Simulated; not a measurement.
# ScI3 (model cell, started as ReO3 type): a soft mode frozen in

Wanted: the energy along a soft mode of ScI3 (model cell, started as ReO3 type) and the structure at the end.

Main program and level: unnamed code; DFT PBEsol, scalar-relativistic, plane waves, PAW.

The structure was built from a prototype and need not be the compound's stable phase.

## 1. Set-up

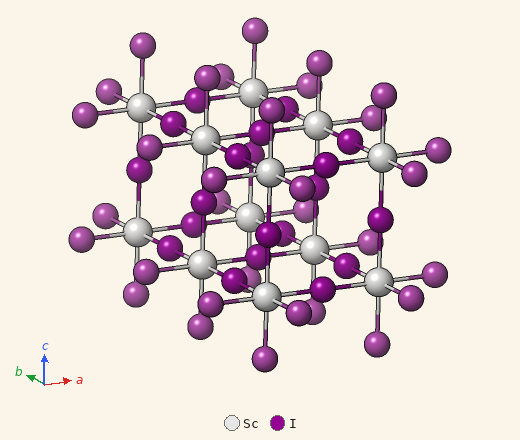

The cell as given, slightly off an axis (scandium white, iodine purple). 1×2×1 cells are drawn. Some periodic images of atoms are drawn too.

Structure file:

```cif
data_structure
_symmetry_space_group_name_H-M 'Pm-3m'
_symmetry_Int_Tables_number 221
_cell_length_a 5.6763
_cell_length_b 5.6763
_cell_length_c 5.6763
_cell_angle_alpha 90.000
_cell_angle_beta 90.000
_cell_angle_gamma 90.000
_cell_volume 182.89
loop_
_atom_site_label
_atom_site_type_symbol
_atom_site_symmetry_multiplicity
_atom_site_Wyckoff_symbol
_atom_site_fract_x
_atom_site_fract_y
_atom_site_fract_z
_atom_site_occupancy
Sc1 Sc 1 a 0.00000 0.00000 0.00000 1
I1 I 3 d 0.50000 0.00000 0.00000 1
```

## 2. Phonons on a q mesh

The cell comes from relaxations at this level that are not shown. Stability and thermal properties need the whole zone. Linear response on a 2×2×2 q mesh gives force constants as far as a supercell of that size would, and the tensors from the zone-centre run are typed in so that the long-range dipole term is interpolated apart.

The input, input.yaml:

```yaml
crystal:
  lattice:
    - [5.6762507146, 0.0, 0.0]
    - [0.0, 5.6762507146, 0.0]
    - [0.0, 0.0, 5.6762507146]
  atoms:
    - { symbol: Sc, position: [0.0, 0.0, 0.0] }
    - { symbol: I, position: [0.5, 0.0, 0.0] }
    - { symbol: I, position: [0.0, 0.5, 0.0] }
    - { symbol: I, position: [0.0, 0.0, 0.5] }
kpoints:
  mp_grid: { grid: [6, 6, 6] }
hamiltonian:
  xc: pbesol
scf:
  occupations: { method: fixed }
output:
  eigenvalues: true
phonons:
  method: dfpt
  qmesh: [2, 2, 2]
  temperatures: { t_max: 1000, t_step: 50 }
  qpath:
    path:
      - [[0.0, 0.0, 0.0], [0.0, 0.5, 0.0], [0.5, 0.5, 0.0], [0.0, 0.0, 0.0], [0.5, 0.5, 0.5], [0.0, 0.5, 0.0]]
      - [[0.5, 0.5, 0.5], [0.5, 0.5, 0.0]]
    npoints: 10
  non_analytic_term:
    high_frequency_dielectric_tensor: [[6.0054, 0.0, 0.0], [0.0, 6.0054, 0.0], [0.0, 0.0, 6.0054]]
    born_effective_charges:
      - { species: Sc, tensor: [[5.7424, 0.0, 0.0], [0.0, 5.7424, 0.0], [0.0, 0.0, 5.7424]] }
      - { species: I, tensor: [[-4.7165, 0.0, 0.0], [0.0, -0.5129, 0.0], [0.0, 0.0, -0.5129]] }
      - { species: I, tensor: [[-0.5129, 0.0, 0.0], [0.0, -4.7165, 0.0], [0.0, 0.0, -0.5129]] }
      - { species: I, tensor: [[-0.5129, 0.0, 0.0], [0.0, -0.5129, 0.0], [0.0, 0.0, -4.7165]] }
    source: "zone-centre run at this cell"
```

Run with:

```bash
> dft run input.yaml --threads 4 --pin off --max-ram 7168MiB --backend cpu --events-out ev --progress --plain --runs-dir out
```

Numbers of over 12 decimals in the logs are rounded to 6 here.

What it wrote:

```text
Engine: dft, x86_64-unknown-linux-gnu
Pseudopotentials: kind: paw
Pseudopotential: Sc, paw, valence charge 11, recommended cutoff 420 eV (normal), Sc.paw
Pseudopotential: I, paw, valence charge 17, recommended cutoff 420 eV (normal), I.paw
Functional definition: PBEsol
  exchange = pbesol_x
  correlation = pbesol_c
Crystal: 4 atoms, lattice volume = 182.888 Å³
Basis set: ecut = 420 eV, 3575 PW (Γ), exchange–correlation on 80×80×80 points (8 copies of the dense FFT grid, shifted against one another)
Bands: 38, of which v1, the nominal top of the filled ones, is band 31 counted from 1 (30 counted from 0)
Symmetry: 48 space group operations
k-points: 20 of 216
Non-local potential: Sc, projectors of the file, l = 0: 3, l = 1: 2, l = 2: 3, l = 3: 1
Non-local potential: I, projectors of the file, l = 0: 2, l = 1: 2, l = 2: 2, l = 3: 2
PAW form: soft (Blöchl's): semilocal exchange-correlation on the pseudo side does not see the compensation charge
PAW frozen core: Sc, regenerated for the run's functional, and the local potential with it (the file was generated under x = pbe(κ = 0.804, μ = 0.219515), c = pbe(β = 0.066725))
PAW frozen core: I, regenerated for the run's functional, and the local potential with it (the file was generated under x = pbe(κ = 0.804, μ = 0.219515), c = pbe(β = 0.066725))
PAW one-centre angular grid: Sc, 590 points (default); XC on 64 Gauss nodes
PAW one-centre angular grid: I, 590 points (default); XC on 64 Gauss nodes
Initial density: superposition of atomic densities (neutral atoms: chi_scale 0, normalization atom), corrected by the library's trained network
Initial wavefunctions: pseudopotential atomic-orbital guess
Functional: x = pbesol(κ = 0.804, μ = 0.123457), c = pbesol(β = 0.046)
SCF iter   1: F=—  HF=-24412.445090 eV  |F-HF|=—  |Δ(HF+E_count)|=         —  Δρ=2.31e-3  dr2=1.51e-2  ethr=1.77e-3  ⟨swp⟩=5.0  Hψ=2727  notcnv=0  defer=78
preconditioner: auto → Resta (q_TF=auto, 2.278 Å⁻¹)  ε∞=4.0  [insulator: Δε(μ)=1.044 eV  Ē_g=7.728 eV  n_scr=32 (ndim 8)  ℏωp=13.5 eV  f_vac=0.269  ε∞_Penn≈4.0  vacuum switching on, ρ_ref=4.3e-3 e/Å³]
SCF iter   2: F=—  HF=-24412.441476 eV  |F-HF|=—  |Δ(HF+E_count)|=   3.61e-3  Δρ=1.36e-3  dr2=4.00e-3  ethr=2.43e-5  ⟨swp⟩=2.5  Hψ=1074  notcnv=0  defer=94
SCF iter   3: F=—  HF=-24412.441711 eV  |F-HF|=—  |Δ(HF+E_count)|=   2.35e-4  Δρ=4.79e-4  dr2=5.53e-4  ethr=6.46e-6  ⟨swp⟩=2.8  Hψ=1413  notcnv=0  defer=91
SCF iter   4: F=—  HF=-24412.441690 eV  |F-HF|=—  |Δ(HF+E_count)|=   2.03e-5  Δρ=1.61e-4  dr2=8.53e-5  ethr=8.91e-7  ⟨swp⟩=2.0  Hψ=1128  notcnv=0  defer=94
SCF iter   5: F=—  HF=-24412.441831 eV  |F-HF|=—  |Δ(HF+E_count)|=   1.41e-4  Δρ=1.17e-4  dr2=3.75e-5  ethr=1.38e-7  ⟨swp⟩=2.0  Hψ=1318  notcnv=0  defer=74
SCF iter   6: F=—  HF=-24412.441831 eV  |F-HF|=—  |Δ(HF+E_count)|=   1.52e-7  Δρ=2.80e-5  dr2=2.63e-6  ethr=6.05e-8  ⟨swp⟩=2.6  Hψ=1286  notcnv=0  defer=70
SCF iter   7: F=—  HF=-24412.441836 eV  |F-HF|=—  |Δ(HF+E_count)|=   5.05e-6  Δρ=5.30e-6  dr2=1.79e-7  ethr=4.25e-9  ⟨swp⟩=3.0  Hψ=1274  notcnv=0  defer=70
SCF iter   8: F=—  HF=-24412.441837 eV  |F-HF|=—  |Δ(HF+E_count)|=   2.42e-7  Δρ=2.22e-6  dr2=1.64e-8  ethr=2.89e-10  ⟨swp⟩=2.0  Hψ=950  notcnv=0  defer=70
SCF iter   9: F=—  HF=-24412.441837 eV  |F-HF|=—  |Δ(HF+E_count)|=   2.66e-9  Δρ=4.14e-7  dr2=3.35e-10  ethr=2.64e-11  ⟨swp⟩=2.2  Hψ=1141  notcnv=0  defer=70
SCF iter  10: F=-24412.441837 eV  HF=-24412.441837 eV  |F-HF|=7.28e-12  |Δ(HF+E_count)|=  5.09e-11  Δρ=3.51e-8  dr2=4.60e-12  ethr=1.00e-12  ⟨swp⟩=15.2  Hψ=5255  notcnv=0
SCF 1 converged in 10 iterations: F = -24412.441837 eV  dr2 = 4.60e-12
  greatest PAW one-centre occupation: 0.999 electrons in one spin orbital (limit 2), on the I atom at site 1 (counted from 0), in its partial waves of l = 2
NSCF: frozen V_eff on 20 k-points
NSCF: frozen V_eff on 64 k-points
DFPT response loops at q = (0, 0, 0) (fractional): preconditioner auto → none (the input reference at scf.mixing.eps_inf says where Resta's filter doesn't serve); β = 0.50; Broyden in place of MSR1
NSCF: frozen V_eff on 128 k-points
DFPT response loops at q = (0, 0, -0.5) (fractional): mixed as the last ones told, above
NSCF: frozen V_eff on 128 k-points
DFPT response loops at q = (0, -0.5, -0.5) (fractional): mixed as the last ones told, above
NSCF: frozen V_eff on 128 k-points
DFPT response loops at q = (-0.5, -0.5, -0.5) (fractional): mixed as the last ones told, above
SCF converged after 10 iterations
Free energy (F): -24412.441837 eV
Harris-Foulkes:  -24412.441837 eV  (|F-HF|=7.28e-12)
Internal energy: -24412.441837 eV  (E = F + TS)
E sigma→0 (E₀):  -24412.441837 eV
Fermi energy:    3.370011 eV
--- Per-component energies (eV) ---
  E_band       = -1490.700212
  E_kinetic    = 828.260916
  E_local      = -8663.255306  (includes V_loc(G=0)·N_el)
  E_nonlocal   = -183.069294
  E_hartree    = 4204.737087
  E_xc         = -484.250295
  E_vxc        = -513.059038  (∫ρ·V_xc dr)
  E_paw        = -15142.815796  (= ΣΔE_a)
  E_vpaw       = -1369.051835  (= ΣTr[D̂ρ^β])
  E_aug_tail   = 0.000087  (compensation charges beyond the density's cutoff)
  E_ewald      = -4973.414686
  E_core_change = 1.365451  (= ΣΔE_core)
  E_smearing   = -0.000000  (= −TS)
  E_closure    = -0.000000  (closes the sum)
  Σ components = -24412.441837   (vs F -24412.441837, Δ=0.00e0)
--- Band table (eV; the first three rows and the last of 20) ---
  k-point 0: bands = [... 27 lower, 2.4247, 2.7970, 2.7970, 2.7970, 4.4623, 4.4623, 4.4623, 5.2475, ... 3 higher]
  k-point 1: bands = [... 27 lower, 2.3735, 2.3807, 2.7022, 2.7022, 4.4665, 4.7774, 4.7774, 5.2482, ... 3 higher]
  k-point 2: bands = [... 27 lower, 1.8362, 2.2758, 2.6627, 2.6627, 4.4750, 5.2495, 5.2871, 5.2871, ... 3 higher]
  k-point 19: bands = [... 27 lower, 0.6036, 3.3700, 3.3700, 3.3700, 5.7361, 5.7361, 5.7361, 8.0551, ... 3 higher]
--- Phonons (Γ-DFPT): 3 representative perturbations + reference (Σ response iterations 9) ---
  ASR residual: 9.745e-5 → 0.000e0 eV/Å²; symmetrization residual: 1.864e-5 eV/Å²
  ASR residual per site (eV/Å²): 9.74e-5 3.97e-5 3.97e-5 3.97e-5
  Γ frequencies (cm⁻¹): 0.00 0.00 0.00 31.49 31.49 31.49 38.71 38.71 38.71 138.35 138.35 138.35
--- Phonons (arbitrary-q DFPT): 4 irreducible q on the 2×2×2 mesh ---
  q = [0.0000, 0.0000, 0.0000] (star 1, of the zone-centre solve; hermiticity 7.69e-6, symmetrization 3.06e-11): -0.00 -0.00 0.00 31.49 31.49 31.49 38.71 38.71 38.71 138.35 138.35 138.35
  q = [0.0000, 0.0000, -0.5000] (star 3, 7 solved perturbations in 400 linear systems a pass and spin channel, the states on 64 of 216 k-point pairs; hermiticity 4.61e-6, symmetrization 7.61e-12): 23.28 23.28 34.30 41.31 41.31 42.41 47.00 47.00 138.68 138.68 141.35 208.01
  q = [0.0000, -0.5000, -0.5000] (star 3, 7 solved perturbations in 400 linear systems a pass and spin channel, the states on 64 of 216 k-point pairs; hermiticity 5.87e-6, symmetrization 6.11e-12): -29.69 38.69 38.69 41.25 41.25 54.54 61.89 97.15 139.23 150.50 214.35 214.35
  q = [-0.5000, -0.5000, -0.5000] (star 1, 3 solved perturbations in 144 linear systems a pass and spin channel, the states on 64 of 216 k-point pairs; hermiticity 6.08e-13, symmetrization 1.61e-11): -29.66 -29.66 -29.66 61.79 61.79 61.79 90.79 90.79 158.56 222.02 222.02 222.02
  sum rule: each row above includes the acoustic sum rule's correction from the zone centre's row sums; it moved no ω² by more than (0.77 cm⁻¹)²
  mesh force constants: q→R imaginary residual 3.51e-46; ASR residual 9.745e-5 → 0.000e0 eV/Å²; symmetrization residual 9.770e-15 eV/Å²
  interpolated dispersion: 63 rows × 12 modes
  density of states and harmonic sums: on the 12×12×12 q-mesh, interpolated from the force constants of a 2×2×2 supercell (with the dipole–dipole term of supplied tensors)
  largest difference from the sums on the solved wave vectors: F 3.32e-2 eV, S 4.93e-5 and C_V 1.59e-5 eV/K
  zero-point energy: 0.063168 eV/cell   skipped modes (ω ≤ 0): 84, of them read as no rigid motion or as one in doubt: 81 (9.375e-1 modes/cell left out, lowest -29.69 cm⁻¹)   left out of the sums: 7.83e-2 of the cell's modes: C_V's classical limit lies that fraction below 3 k_B per atom; for a crystal, a wire or a layer, F and S can be off by more, and a phonons.interpolated_qmesh denser along its periods is the remedy for the sampling
```

It took 93 s on 4 threads of Intel Xeon 6975P-C (Granite Rapids), shared host; peak memory 1.5 GiB.

Numbers from this step:

- gap on the k-mesh: 1.092 eV
- volume per atom: 45.72 Å³
- sum-rule residual before enforcement: 9.74e-5 eV/Å²
- lowest frequency on the path: -29.69 cm⁻¹
- point group: m-3m
- highest frequency on the path or at a solved wavevector: 238.8 cm⁻¹
- highest optical mode at the zone centre (no LO-TO term): 138.3 cm⁻¹
- lowest optical zone-centre mode: 31.49 cm⁻¹
- lowest mode on the q mesh (acoustic modes at Γ apart): -29.69 cm⁻¹

Frequencies (cm⁻¹) solved at each irreducible wavevector; negative means imaginary. Frequencies by wavevector, by row:

```csv
q in reciprocal lattice units,star,mode 1,mode 2,mode 3,mode 4,mode 10,mode 11,mode 12
0 0 0,1,0,0,0,31.5,138.3,138.3,138.3
0 0 -0.5,3,23.3,23.3,34.3,41.3,138.7,141.3,208
0 -0.5 -0.5,3,-29.7,38.7,38.7,41.2,150.5,214.3,214.3
-0.5 -0.5 -0.5,1,-29.7,-29.7,-29.7,61.8,222,222,222
```

Interpolated from a 2×2×2 q mesh, with the LO-TO term (at Γ the limit along the path; where Γ stands inside the path, tables give the limit on arrival). The phonon branches at the labelled points (cm⁻¹):

| point | branch 1 | branch 2 | branch 3 | branch 4 | branch 9 | branch 10 | branch 11 | branch 12 |
| --- | --- | --- | --- | --- | --- | --- | --- | --- |
| Γ | 0 | 0 | 0 | 32 | 67 | 138 | 138 | 239 |
| X | 23 | 23 | 34 | 41 | 139 | 139 | 141 | 208 |
| M | -30 | 39 | 39 | 41 | 139 | 150 | 214 | 214 |
| Γ | 0 | 0 | 0 | 32 | 67 | 138 | 138 | 239 |
| R | -30 | -30 | -30 | 62 | 159 | 222 | 222 | 222 |
| X | 23 | 23 | 34 | 41 | 139 | 139 | 141 | 208 |
| jump to R | -30 | -30 | -30 | 62 | 159 | 222 | 222 | 222 |
| M | -30 | 39 | 39 | 41 | 139 | 150 | 214 | 214 |

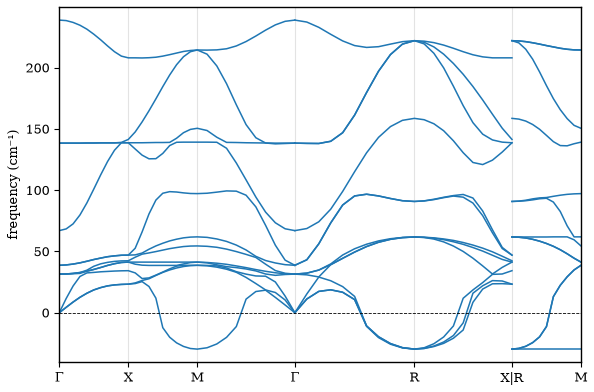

Phonon branches along the path.

Symmetry leaves 4 wavevectors to solve. The lowest mode among them, the acoustic zeros apart, lies at q = (0, -0.5, -0.5) and is imaginary, 29.7i cm⁻¹, so the energy falls along it.

## 3. The mode frozen in, largest atomic shift 0 Å

The mode followed lies at q = (0, -0.5, -0.5) with frequency 29.7i cm⁻¹, the softest among the wavevectors solved. At small amplitude the distorted cell has space group no. 127 by a symmetry search on the positions. The undistorted cell that holds it gives the zero of energy on the same k mesh.

System of this step: ScI3 (model cell, started as ReO3 type). The structure is cubic, space group Pm-3m (No. 221). Conventional cell: a = 5.676 Å, b = 5.676 Å, c = 5.676 Å, α = 90.00°, β = 90.00°, γ = 90.00°. Sc has 6 I at 2.84 Å nearest. Nearest to I lie 2 Sc at 2.84 Å. Nearest to I lie 2 Sc at 2.84 Å. Farther neighbours and most contacts between anions are not listed.

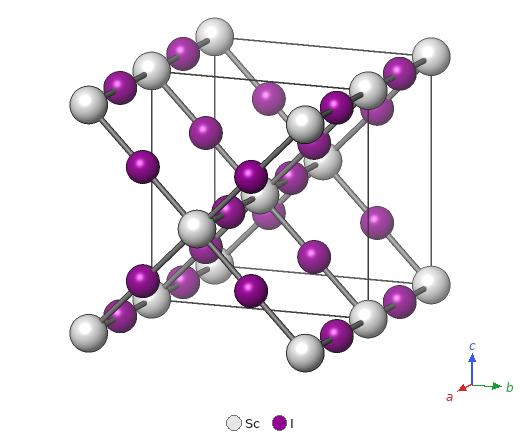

The cell of this step (scandium white, iodine purple). 2×1×1 cells are drawn. Some periodic images of atoms are drawn too.

The input, input.yaml:

```yaml
crystal:
  lattice:
    - [-5.6762507146, 0.0, 0.0]
    - [0.0, -5.6762507146, -5.6762507146]
    - [0.0, -5.6762507146, 5.6762507146]
  atoms:
    - { symbol: Sc, position: [0.0, 0.5, 0.5] }
    - { symbol: Sc, position: [0.0, 0.0, 0.0] }
    - { symbol: I, position: [0.5, 0.5, 0.5] }
    - { symbol: I, position: [0.5, 0.0, 0.0] }
    - { symbol: I, position: [1.0, 0.75, 0.75] }
    - { symbol: I, position: [1.0, 0.25, 0.25] }
    - { symbol: I, position: [1.0, 0.25, 0.75] }
    - { symbol: I, position: [1.0, 0.75, 0.25] }
kpoints:
  mp_grid: { grid: [6, 4, 4] }
hamiltonian:
  xc: pbesol
scf:
  occupations: { method: gaussian, width: 0.02 }
output:
  forces: true
  stress: true
  eigenvalues: true
```

What it wrote:

```text
[...]
Crystal: 8 atoms, lattice volume = 365.776 Å³
Basis set: ecut = 420 eV, 7131 PW (Γ), exchange–correlation on 80×108×108 points (8 copies of the dense FFT grid, shifted against one another)
Bands: 75, of which v1, the nominal top of the filled ones, is band 62 counted from 1 (61 counted from 0)
Symmetry: 32 space group operations
[...]
k-points: 24 of 96
[...]
k-point 0: bands = [... 58 lower, 2.7971, 2.7971, 2.7971, 3.3615, 4.4620, 4.4620, 4.4621, 5.2472, ... 6 higher]
  k-point 1: bands = [... 58 lower, 2.4543, 2.6168, 2.6538, 3.1503, 4.6509, 4.6623, 4.7726, 5.3319, ... 6 higher]
  k-point 2: bands = [... 58 lower, 2.2368, 2.2368, 2.7777, 2.7777, 5.0362, 5.0362, 5.0618, 5.0618, ... 6 higher]
  k-point 23: bands = [... 58 lower, 1.9110, 1.9110, 3.3611, 3.3611, 5.4470, 5.4470, 5.5169, 5.5169, ... 6 higher]
[key lines of the parts left out:]
SCF converged after 8 iterations
Free energy (F): -48824.883029 eV
Fermi energy:    3.916125 eV
P = ⅓ Tr σ = 0.0027 GPa (0.027 kbar)
```

Elapsed: 4 s, on 4 threads; peak memory 1.2 GiB; 15 s of CPU time.

Numbers from this step:

| Quantity | Value |
| --- | --- |
| pressure | 0.002652 GPa |
| energy from the undistorted cell | 0 meV/atom |

At this level the gap is 1.09 eV on the k-mesh of the self-consistent run, which can miss the band edges.

## 4. The mode frozen in, largest atomic shift 0.6 Å

The atoms are moved along the unstable eigenvector, the largest shift by 0.6 Å, with the cell fixed.

input.yaml, the sections that differ from step 3:

```yaml
crystal:
  lattice:
    - [-5.6762507146, 0.0, 0.0]
    - [0.0, -5.6762507146, -5.6762507146]
    - [0.0, -5.6762507146, 5.6762507146]
  atoms:
    - { symbol: Sc, position: [0.0, 0.5, 0.5] }
    - { symbol: Sc, position: [0.0, 0.0, 0.0] }
    - { symbol: I, position: [0.5, 0.5, 0.5] }
    - { symbol: I, position: [0.5, 0.0, 0.0] }
    - { symbol: I, position: [1.0, 0.8028517881, 0.6971482119] }
    - { symbol: I, position: [1.0, 0.1971482119, 0.3028517881] }
    - { symbol: I, position: [1.0, 0.3028517881, 0.8028517881] }
    - { symbol: I, position: [1.0, 0.6971482119, 0.1971482119] }
# kpoints, hamiltonian, scf, output: as in step 3
```

What it wrote:

```text
[...]
Crystal: 8 atoms, lattice volume = 365.776 Å³
Basis set: ecut = 420 eV, 7131 PW (Γ), exchange–correlation on 80×108×108 points (8 copies of the dense FFT grid, shifted against one another)
Bands: 75, of which v1, the nominal top of the filled ones, is band 62 counted from 1 (61 counted from 0)
Symmetry: 16 space group operations
[...]
k-points: 24 of 96
[...]
k-point 0: bands = [... 58 lower, 2.6936, 2.7506, 2.8656, 2.8656, 4.4788, 4.4788, 4.5742, 5.0542, ... 6 higher]
  k-point 1: bands = [... 58 lower, 2.4621, 2.6017, 2.7548, 2.8156, 4.6402, 4.6439, 4.8248, 5.2706, ... 6 higher]
  k-point 2: bands = [... 58 lower, 2.2850, 2.2850, 2.7708, 2.7708, 4.9757, 4.9757, 4.9876, 4.9876, ... 6 higher]
  k-point 23: bands = [... 58 lower, 2.0250, 2.0250, 3.2875, 3.2875, 5.0903, 5.0903, 5.5027, 5.5027, ... 6 higher]
[key lines of the parts left out:]
SCF converged after 8 iterations
Free energy (F): -48825.058797 eV
Fermi energy:    3.904560 eV
P = ⅓ Tr σ = -1.1020 GPa (-11.020 kbar)
```

The job ended after 4.3 s (4 threads; peak memory 1.2 GiB; 16 s of CPU time).

This step gave:

```
pressure                         : -1.102 GPa
gap on the k-mesh                : 1.148 eV
energy from the undistorted cell : -21.97 meV/atom
```

The energy, extrapolated to zero smearing, is -21.97 meV/atom against the undistorted cell.

The run ends at a pressure of -1.10 GPa, with forces up to 0.053 eV/Å.

## 5. Energy along the mode, all amplitudes (two of the runs are shown above)

An imaginary frequency means negative curvature, so the energy should fall and then rise again as anharmonic terms take over.

Numbers from this step:

- depth at the lowest point sampled: 21.97 meV/atom
- largest atomic shift at that point: 0.6 Å

The energy from the parent by largest atomic shift:

```
largest atomic shift (Å)  energy from the parent (meV/atom)
                   0.000                                  0
                   0.040                             -0.164
                   0.080                             -0.654
                   0.140                              -1.97
                   0.220                              -4.69
                   0.320                              -9.25
                   0.450                              -15.9
                   0.600                              -22.0
```

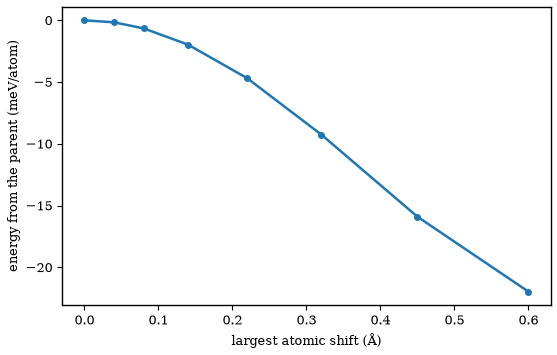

Energy from the parent against largest atomic shift.

Displacement at unit largest shift by atom:

| atom | x (Å) | y (Å) | z (Å) | size |
| --- | --- | --- | --- | --- |
| Sc1 | 0.00 | 0.00 | 0.00 | 0.00 |
| Sc2 | 0.00 | 0.00 | 0.00 | 0.00 |
| I3 | 0.00 | 0.00 | 0.00 | 0.00 |
| I4 | 0.00 | 0.00 | 0.00 | 0.00 |
| I5 | 0.00 | 0.00 | -1.00 | 1.00 |
| I6 | 0.00 | 0.00 | 1.00 | 1.00 |
| I7 | 0.00 | -1.00 | 0.00 | 1.00 |
| I8 | 0.00 | 1.00 | 0.00 | 1.00 |

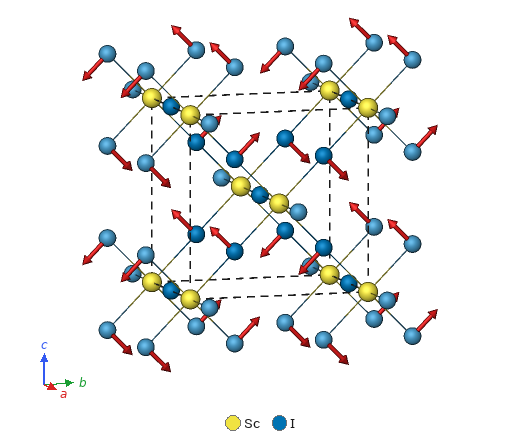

Displacement at unit largest shift as arrows, the longest 1 Å. Some periodic images of atoms are drawn too.

The lowest of the steps tried is the last one, at 0.6 Å, 22.0 meV/atom below the parent; the bottom of the well need not coincide with a step.

[end of part 1 of 3]

[Logs are printed without paths, hosts, clocks, repeated set-up lines and the standing remarks that a program may print on its own settings, such as how far it seeks lower states.]

[Hosts, paths, dates, database ids (printed as entryN), source tags and the programs' standing remarks are cut or masked in the printed files.]
